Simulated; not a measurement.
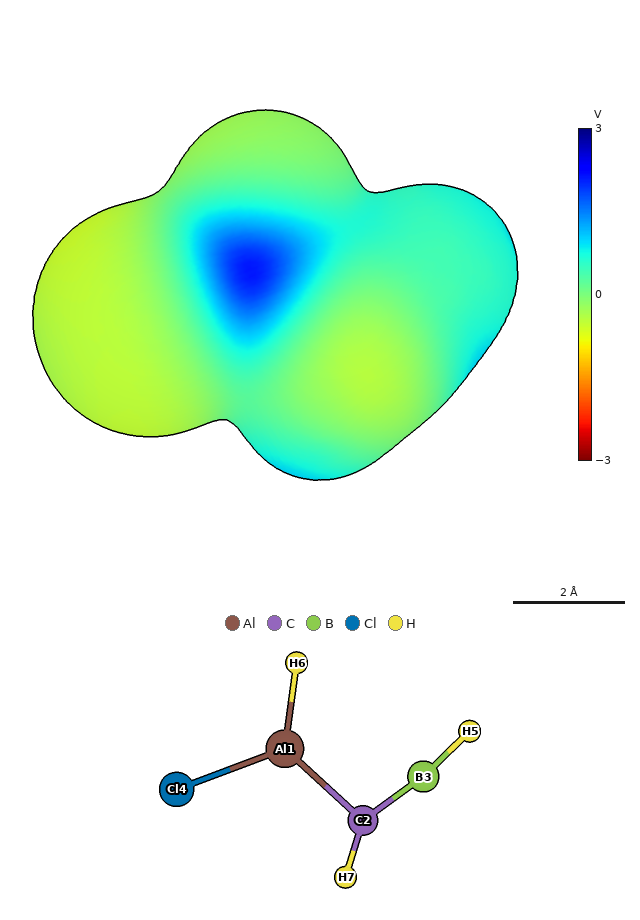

CH3AlBCl. The electrostatic potential painted on the density surface at 0.001 e/bohr³, seen across its widest extent; red is negative and blue positive. The bare structure is drawn below in the same view.

Geometry: PBE0-D4/def2-TZVP.

All numbers below come from an electronic-structure code, RKS PBE0-D4/def2-TZVPP.

Input

```
crystal:
  periodic: [false, false, false]
  atoms:
    - {symbol: Al, position_ang: [-0.124506, 1.146383, 1.368397]}
    - {symbol: C, position_ang: [0.317395, -0.508396, 0.489856]}
    - {symbol: B, position_ang: [0.003600, -0.221571, -0.797323]}
    - {symbol: Cl, position_ang: [0.186961, 1.232072, 3.443077]}
    - {symbol: H, position_ang: [-0.313391, 0.180989, -1.854874]}
    - {symbol: H, position_ang: [-0.696270, 2.423100, 0.645512]}
    - {symbol: H, position_ang: [0.699057, -1.286964, 1.131134]}
basis:
  gaussian: {orbitals: def2-TZVPP}
hamiltonian: {xc: pbe0, dispersion: d4}
output: {orbitals: {seedname: orbitals}}
```

Run with:

```sh
dft run in.yaml --threads 2 --pin off --events-out ev --progress --plain --max-ram 4352MiB
```

Where is the surface potential most negative and most positive?

The most negative region (about −0.6 V) lies over Cl4, the most positive (about +2.0 V) over Al1.

Time and hardware: the PBE0-D4/def2-TZVPP run behind this (7 atoms in its input) took 2.4 s of wall time on 2 threads of Arm Neoverse V2. The host was shared, so the time is rough. The program was a development build.
